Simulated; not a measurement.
# Band structure of In₂S₂ bilayer

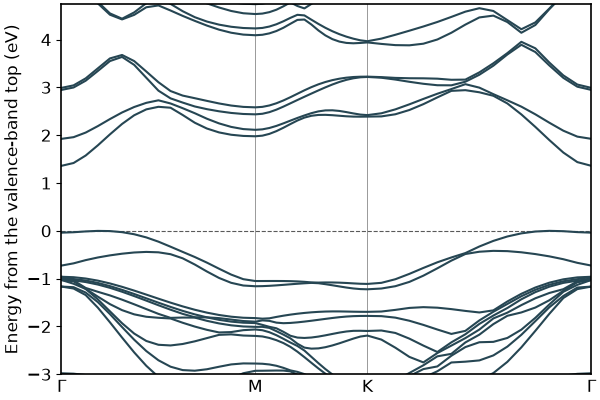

In₂S₂ bilayer, with a = 3.878 Å in the plane. The plot shows bands calculated with the PBE functional (a plane-wave cutoff of 420 eV and 12 × 12 × 1 k-points). Zero is the top of the valence band.

On the lines shown, the highest filled state is between Γ and K (about 19 % of the way from Γ), the lowest empty one at Γ. The gap between them is 1.36 eV and indirect; the smallest vertical gap is 1.40 eV, at Γ. Another maximum, between Γ and M (about 19 % of the way from Γ), lies only 1 meV lower. Gaps from PBE tend to fall short of measured ones, often by a third or more. Spin–orbit coupling is left out.

| point | highest filled (eV) | lowest empty (eV) | difference (eV) |
| --- | --- | --- | --- |
| Γ | −0.04 | 1.36 | 1.40 |
| M | −1.05 | 1.98 | 3.03 |
| K | −1.11 | 2.39 | 3.50 |

Measured cost: 48 s on 4 threads of Intel Xeon at 2.50GHz (Skylake/Cascade Lake), shared host (SCF, bands and DOS, PBE-D3(BJ), InS, 8 atoms, k-mesh 12×12×1, cutoff 420 eV).
